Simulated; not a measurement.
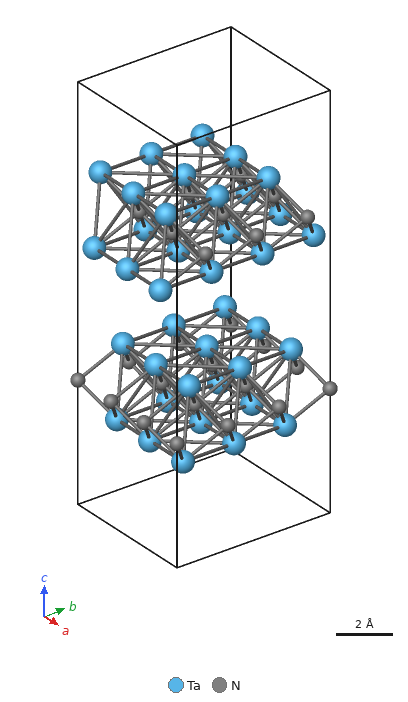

*The input geometry (ball-and-stick view of the 3 × 3 repeat of the cell, with the vacuum cut short, seen slightly off an axis).*

## Single-point calculation of Ta2N

The run: single-point calculation of Ta2N (slab, 6 atoms in the cell). Method and program: DFT PBE+D3(BJ), scalar-relativistic, plane waves, PAW, PAW set soft_1, no spin polarisation.

Figures and captions count atoms from 1; the log counts them from 0 in places.

The input:
```yaml
crystal:
  lattice:
    - [3.0708587544, 0.0, 0.0]
    - [-1.5354293772, 2.6594416927, 0.0]
    - [0.0, 0.0, 22.2140392832]
  atoms:
    - { symbol: Ta, position: [0.3333333333, 0.6666666667, 0.3086795496] }
    - { symbol: Ta, position: [0.6666666667, 0.3333333333, 0.2025745945] }
    - { symbol: "N", position: [0.0, 0.0, 0.2556270721] }
    - { symbol: Ta, position: [0.1666666667, 1.3333333333, 0.6038541263] }
    - { symbol: Ta, position: [0.5, 1.0, 0.4977491712] }
    - { symbol: "N", position: [-0.1666666667, 0.6666666667, 0.5508016487] }
basis:
  ecutwfc: 420
kpoints:
  mp_grid: { grid: [12, 12, 1] }
hamiltonian:
  xc: pbe
  pseudopotentials: { kind: paw, paw: { folder: soft_1 } }
  dispersion: d3bj
scf:
  occupations: { method: gaussian, width: 0.1 }
output:
  forces: true
  eigenvalues: true
efield:
  axis: 3
  dipole_correction: true
  ramp_width: 0.04
```

Command:
```bash
dft run input.yaml --threads 1 --pin off --max-ram 3072MiB --backend cpu --events-out ev --progress --plain --runs-dir out
```

The program's output:
```
Engine: dft, aarch64-unknown-linux-gnu
Pseudopotentials: kind: paw
Pseudopotential: Ta, paw, valence charge 13, recommended cutoff 420 eV (normal), [file]
Pseudopotential: N, paw, valence charge 5, recommended cutoff 420 eV (normal), [file]
Functional definition: PBE
  parameter kappa = 0.804
  parameter beta = 0.06672455060314922
  exchange = pbe_x(kappa = kappa, mu = beta*pi^2/3)
  correlation = pbe_c(beta = beta)
Crystal: 6 atoms, lattice volume = 181.417 Å³
Basis set: ecut = 420 eV, 3543 PW (Γ), exchange–correlation on 48×48×300 points (8 copies of the dense FFT grid, shifted against one another)
Bands: 38, of which v1, the nominal top of the filled ones, is band 31 counted from 1 (30 counted from 0)
Symmetry: 2 space group operations
k-points: 43 of 144 (time reversal used)
Non-local potential: Ta, projectors of the file, l = 0: 3, l = 1: 2, l = 2: 2, l = 3: 1
Non-local potential: N, projectors of the file, l = 0: 2, l = 1: 2, l = 2: 1
PAW form: soft (Blöchl's): semilocal exchange-correlation on the pseudo side does not see the compensation charge
PAW one-centre angular grid: Ta, 590 points (default); XC on 64 Gauss nodes
PAW one-centre angular grid: N, 110 points (default); XC on 64 Gauss nodes
Initial density: superposition of atomic densities (neutral atoms: chi_scale 0, normalization atom)
Initial wavefunctions: pseudopotential atomic-orbital guess
Functional: x = pbe(κ = 0.804, μ = 0.2195149727645171), c = pbe(β = 0.06672455060314922)
SCF iter   1: F=—  HF=-40506.847557 eV  |F-HF|=—  |Δ(HF+E_count)|=         —  Δρ=8.30e-2  dr2=2.43e1  ethr=3.10e-3  p=-0.000 e·Å  D=-1.93e-8 V/Å  ΔV_dip=0.00 eV  dr2_dipole=2.92e-9  V_vac-E_F(+/−)=6.49/6.49 eV  ⟨swp⟩=8.2  Hψ=8264  notcnv=0
efield: sawtooth ramp at fractional position 0.8832 (placed from the atoms, in the widest stretch of the axis that holds none; the zero of the levels goes with the place), width 0.0400; the density the first Hamiltonian is built on has a dipole p = -0.000 e·Å; the dipole correction subtracts the counter field D = -1.93e-8 V/Å, which shifts the + side's vacuum level by +0.00 eV against the − side's; the planar-averaged density in the ramp window peaks in size at 2.0e-6 e/Å³
preconditioner: auto → LDOS  [metal: Δε(μ)=0.008 eV  Ē_g=6.814 eV  σ=0.100 eV  W_gap=0.05  n_scr=16 (ndim 8)  ℏωp=14.1 eV  f_vac=0.409  D(μ)=6.99/eV (n_scr^D=72)  β→1.0]
SCF iter   2: F=—  HF=-40502.155207 eV  |F-HF|=—  |Δ(HF+E_count)|=    4.69e0  Δρ=2.79e-2  dr2=1.55e0  ethr=3.10e-3  p=-0.002 e·Å  D=-1.98e-3 V/Å  ΔV_dip=0.04 eV  dr2_dipole=3.30e-3  V_vac-E_F(+/−)=5.32/5.28 eV  ⟨swp⟩=3.9  Hψ=3779  notcnv=0  defer=60
SCF iter   3: F=—  HF=-40502.085803 eV  |F-HF|=—  |Δ(HF+E_count)|=   6.94e-2  Δρ=1.21e-2  dr2=3.67e-1  ethr=2.51e-3  p=0.002 e·Å  D=1.86e-3 V/Å  ΔV_dip=-0.04 eV  dr2_dipole=2.81e-4  V_vac-E_F(+/−)=4.97/5.01 eV  ⟨swp⟩=2.7  Hψ=3051  notcnv=0  defer=60
SCF iter   4: F=—  HF=-40501.977594 eV  |F-HF|=—  |Δ(HF+E_count)|=   1.08e-1  Δρ=2.57e-3  dr2=1.55e-2  ethr=5.92e-4  p=-0.000 e·Å  D=-1.80e-4 V/Å  ΔV_dip=0.00 eV  dr2_dipole=2.49e-4  V_vac-E_F(+/−)=4.85/4.84 eV  ⟨swp⟩=3.4  Hψ=4059  notcnv=0  defer=65
SCF iter   5: F=—  HF=-40501.976265 eV  |F-HF|=—  |Δ(HF+E_count)|=   1.33e-3  Δρ=4.27e-4  dr2=1.96e-4  ethr=2.49e-5  p=0.000 e·Å  D=7.20e-5 V/Å  ΔV_dip=-0.00 eV  dr2_dipole=2.38e-6  V_vac-E_F(+/−)=4.84/4.84 eV  ⟨swp⟩=2.6  Hψ=2840  notcnv=0  defer=65
SCF iter   6: F=—  HF=-40501.976510 eV  |F-HF|=—  |Δ(HF+E_count)|=   2.45e-4  Δρ=8.61e-5  dr2=2.10e-5  ethr=3.16e-7  p=-0.000 e·Å  D=-1.39e-6 V/Å  ΔV_dip=0.00 eV  dr2_dipole=1.23e-6  V_vac-E_F(+/−)=4.82/4.82 eV  ⟨swp⟩=3.1  Hψ=3127  notcnv=0  defer=65
SCF iter   7: F=—  HF=-40501.976587 eV  |F-HF|=—  |Δ(HF+E_count)|=   7.70e-5  Δρ=2.46e-5  dr2=1.86e-6  ethr=3.39e-8  p=0.000 e·Å  D=1.29e-5 V/Å  ΔV_dip=-0.00 eV  dr2_dipole=1.01e-7  V_vac-E_F(+/−)=4.82/4.82 eV  ⟨swp⟩=2.9  Hψ=3009  notcnv=0  defer=65
SCF iter   8: F=—  HF=-40501.976587 eV  |F-HF|=—  |Δ(HF+E_count)|=   1.45e-7  Δρ=7.64e-6  dr2=1.83e-7  ethr=3.00e-9  p=-0.000 e·Å  D=-7.47e-6 V/Å  ΔV_dip=0.00 eV  dr2_dipole=8.07e-10  V_vac-E_F(+/−)=4.82/4.82 eV  ⟨swp⟩=3.1  Hψ=3461  notcnv=0  defer=65
SCF iter   9: F=-40501.976587 eV  HF=-40501.976587 eV  |F-HF|=6.96e-9  |Δ(HF+E_count)|=   6.54e-8  Δρ=2.33e-6  dr2=1.75e-8  ethr=1.61e-10  p=0.000 e·Å  D=2.47e-7 V/Å  ΔV_dip=-0.00 eV  dr2_dipole=6.41e-12  V_vac-E_F(+/−)=4.82/4.82 eV  ⟨swp⟩=16.2  Hψ=8801  notcnv=0
SCF 1 converged in 9 iterations: F = -40501.976587 eV  dr2 = 1.75e-8
  greatest PAW one-centre occupation: 0.999 electrons in one spin orbital (limit 2), on the Ta atom at site 3 (counted from 0), in its partial waves of l = 0
SCF converged after 9 iterations
Free energy (F): -40501.976587 eV
Harris-Foulkes:  -40501.976587 eV  (|F-HF|=6.96e-9)
Internal energy: -40501.954883 eV  (E = F + TS)
E sigma→0 (E₀):  -40501.965735 eV
Entropy (-TS):   -0.021704 eV (-3.617 meV/atom)
Fermi energy:    6.186732 eV
Dipole field:    D = 0.000004 V/Å  (p = 0.000004 e·Å, saw-weighted, corrected)
Work function:   Φ+ = 4.8170 eV   Φ− = 4.8171 eV
Levels:          The Fermi level and band energies are counted from a zero that moves with the ramp; work functions are not
--- Per-component energies (eV) ---
  E_band       = -1185.429019
  E_kinetic    = 1828.126087
  E_local      = -37958.106466  (includes V_loc(G=0)·N_el)
  E_nonlocal   = 26.060659
  E_hartree    = 18226.081173
  E_xc         = -1400.487304
  E_vxc        = -1080.861626  (∫ρ·V_xc dr)
  E_paw        = -33474.867840  (= ΣΔE_a)
  E_vpaw       = -452.798568  (= ΣTr[D̂ρ^β])
  E_aug_tail   = 0.002050  (compensation charges beyond the density's cutoff)
  E_efield     = 0.000000  (sawtooth field / dipole correction)
  E_vefield    = 0.000000  (∫n·V_field dr)
  E_ewald      = 12253.261755
  E_disp       = -2.024997  (pairwise vdW)
  E_smearing   = -0.021704  (= −TS)
  E_closure    = 0.000000  (closes the sum)
  Σ components = -40501.976587   (vs F -40501.976587, Δ=0.00e0)
--- Forces (eV/Å), atoms counted from 1 ---
  atom   1  Ta     0.00000000    -0.09320284     0.78086438
  atom   2  Ta     0.00000000     0.01368227    -0.05117225
  atom   3  N      0.00000000    -0.04488961     0.05963372
  atom   4  Ta     0.00000000    -0.01368198     0.05124883
  atom   5  Ta     0.00000000     0.09320296    -0.78093402
  atom   6  N      0.00000000     0.04488932    -0.05963638
  max |Σ_I F_I| component: 4.29e-6 eV/Å
--- Band table (eV; the first three rows and the last of 43) ---
  k-point 0: bands = ["-62.4260", "-62.4259", "-62.3667", "-62.3667", "-29.4970", "-29.4951", "-28.7961", "-28.7938", "-28.6036", "-28.6036", "-28.6032", "-28.6032", "-28.5216", "-28.5216", "-28.5216", "-28.5215", "-11.3794", "-11.3759", "-2.6284", "-2.6055", "-0.4523", "-0.4516", "-0.4507", "-0.4504", "2.9207", "3.5783", "4.4161", "5.2448", "5.2488", "5.5725", "5.5727", "5.5749", "5.5792", "6.5325", "7.4890", "7.5254", "7.6271", "7.6307"]
  k-point 1: bands = ["-62.4223", "-62.4222", "-62.3648", "-62.3648", "-29.4843", "-29.4824", "-28.8082", "-28.8061", "-28.6420", "-28.6418", "-28.6201", "-28.6200", "-28.5619", "-28.5618", "-28.5260", "-28.5259", "-11.3200", "-11.3168", "-2.4476", "-2.4258", "-0.6954", "-0.6825", "-0.4316", "-0.4311", "3.1586", "3.8098", "4.3842", "5.0560", "5.1154", "5.2972", "5.3452", "5.7350", "5.7432", "6.2240", "7.0378", "7.4412", "7.5133", "7.5334"]
  k-point 2: bands = ["-62.4120", "-62.4119", "-62.3596", "-62.3595", "-29.4506", "-29.4490", "-28.8719", "-28.8705", "-28.7190", "-28.7181", "-28.6657", "-28.6655", "-28.6620", "-28.6619", "-28.5410", "-28.5409", "-11.1689", "-11.1669", "-1.9901", "-1.9708", "-1.1712", "-1.1477", "-0.3911", "-0.3909", "3.5329", "4.0137", "4.1208", "4.4450", "4.5798", "5.0720", "5.6007", "6.1788", "6.1925", "6.3008", "6.9080", "7.5460", "7.5844", "7.6085"]
  k-point 42: bands = ["-62.3647", "-62.3647", "-62.3431", "-62.3430", "-29.3439", "-29.3434", "-29.1808", "-29.1799", "-29.0716", "-29.0712", "-28.8504", "-28.8496", "-28.7910", "-28.7904", "-28.7306", "-28.7304", "-10.6993", "-10.6991", "-1.8247", "-1.8180", "-1.0702", "-1.0543", "-0.4073", "-0.4064", "3.8288", "3.8536", "4.3880", "4.5015", "5.0654", "5.2676", "5.9618", "6.4471", "7.4537", "7.9009", "7.9923", "8.4013", "9.1143", "9.1322"]
```

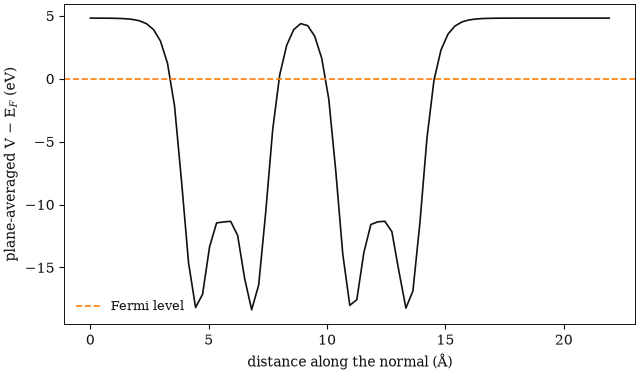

*Plane average of the electrostatic potential energy of an electron across the cell, from the Fermi level.*

The vacuum level lies 4.82 eV above the Fermi level.

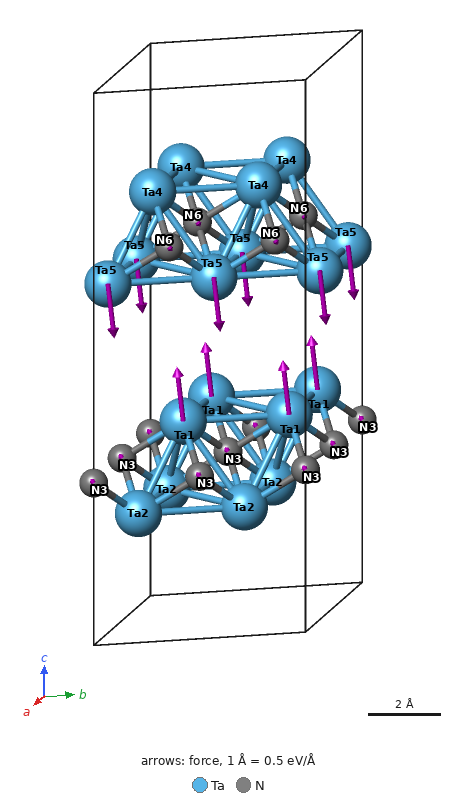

*Forces on the atoms as pink arrows (ball-and-stick view of the 2 × 2 repeat of the cell, with the vacuum cut short, seen slightly off an axis; atoms are numbered from 1 in the order of the input); the smallest are left out.*

The largest act on Ta1, Ta5 (0.79 eV/Å). The geometry is not a stationary point of this energy.

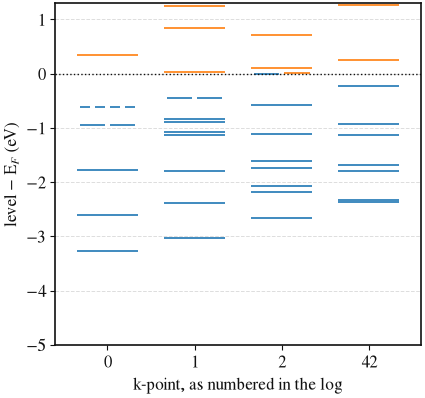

*Kohn–Sham levels near the Fermi level (dotted) at the few k-points that the log prints; levels within 0.02 eV of each other stand side by side.*

The system is metallic on the full mesh.

Key numbers:

| quantity | value |
| --- | --- |
| outcome | converged |
| electrons treated | 62 |
| free energy | −40501.9766 eV |
| work function, top face | 4.82 eV |
| work function, bottom face | 4.82 eV |
| Fermi energy | 6.187 eV |
| gap on the k-point mesh | none (metallic) |
| work function (upper face) | 4.82 eV |
| largest force (length of the vector) | 0.786 eV/Å |
| hardware | 1 thread of Arm Neoverse V1, 24 GiB of memory available, shared host |
| wall time | 31 s |
| peak memory | 0.48 GiB |

Notes:

Spin–orbit coupling is left out, which matters for Ta.
